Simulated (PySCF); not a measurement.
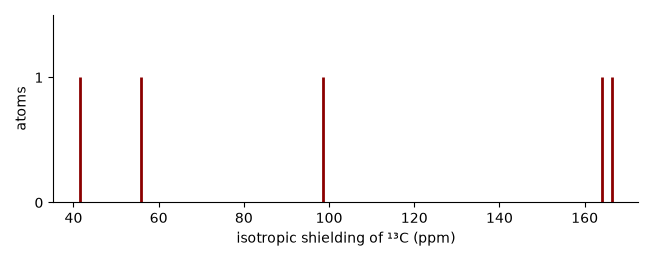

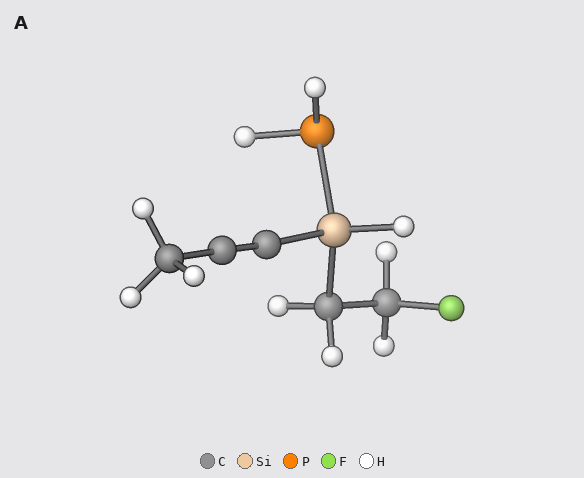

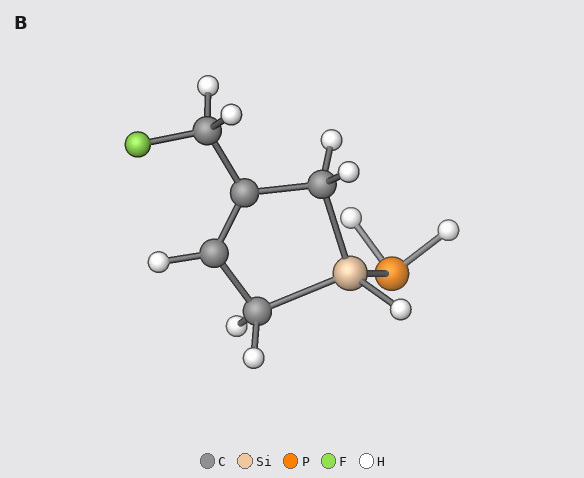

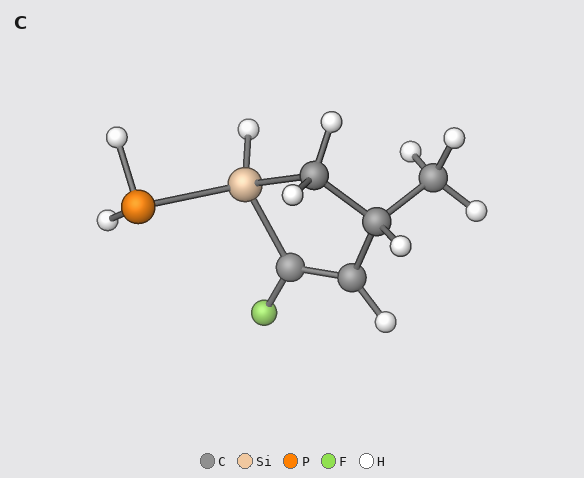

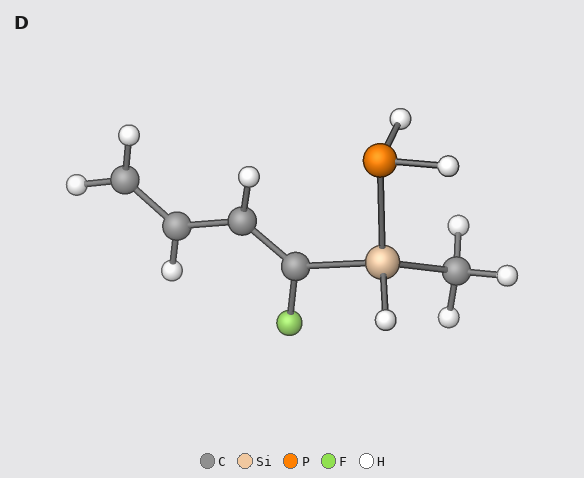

The sticks are computed shieldings of one of the molecules, for one fixed geometry (GFN2-xTB) with near-equal lines merged to their mean. Low shielding means a high chemical shift. Method: GIAO PBE0/pcSseg-1 NMR shielding, non-relativistic, gas phase (PySCF 2.14.0).

Match the spectrum to a structure.

Answer. B, `FCC1=CC[Si@@H](P)C1`. Its 5 C atoms give lines at 41.5, 55.9, 98.6, 164.0, 166.4 ppm.

The geometry is semi-empirical. Around P, Si such bond lengths and angles can be off by a tenth of an ångström or more and by several degrees, and values that hang on the shape move with them.

Cost: 4 timed runs behind this (PBE0/pcSseg-1 NMR shielding; inputs of 18 atoms) took 39 to 50 s of wall time each, on one thread of Arm Neoverse V1. The hosts were shared, so the times are rough.
